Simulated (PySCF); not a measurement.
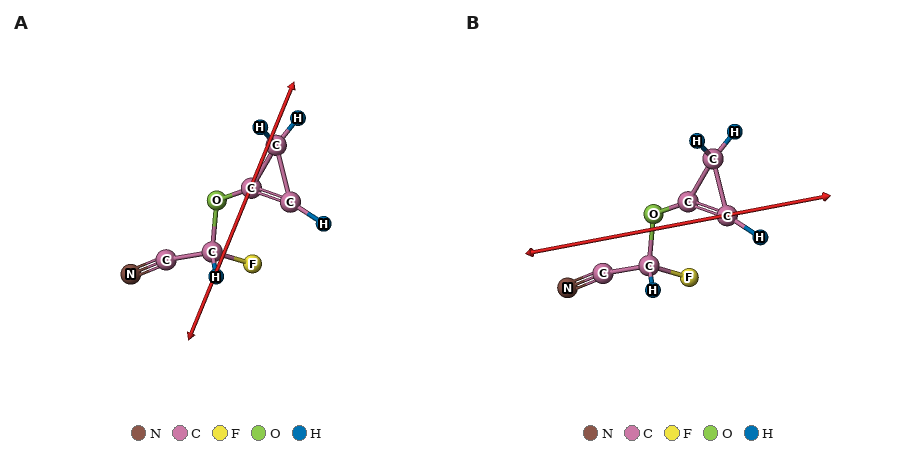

The double arrows show the directions of two transition dipoles from the ground state (lengths mean nothing). Geometry: a distorted geometry made from a computed GFN2-xTB structure, not a minimum. Method: TDDFT ωB97X-D/def2-SVPD, vertical, gas phase, core orbitals frozen in the response (PySCF 2.14.0).

Question. One belongs to singlet state 1 and one to singlet state 3. Which is which?

Answer. A: state 3, 7.08 eV (175 nm), oscillator strength 0.028, of mixed character, with the largest part HOMO → LUMO+2 (weight 0.41).
B: state 1, 6.16 eV (201 nm), oscillator strength 0.072, mainly HOMO → LUMO (weight 0.72).

The TDDFT wB97X-D/def2-SVPD run behind this (12 atoms in its input) needed 48 s (wall time) on one thread (processor not recorded).
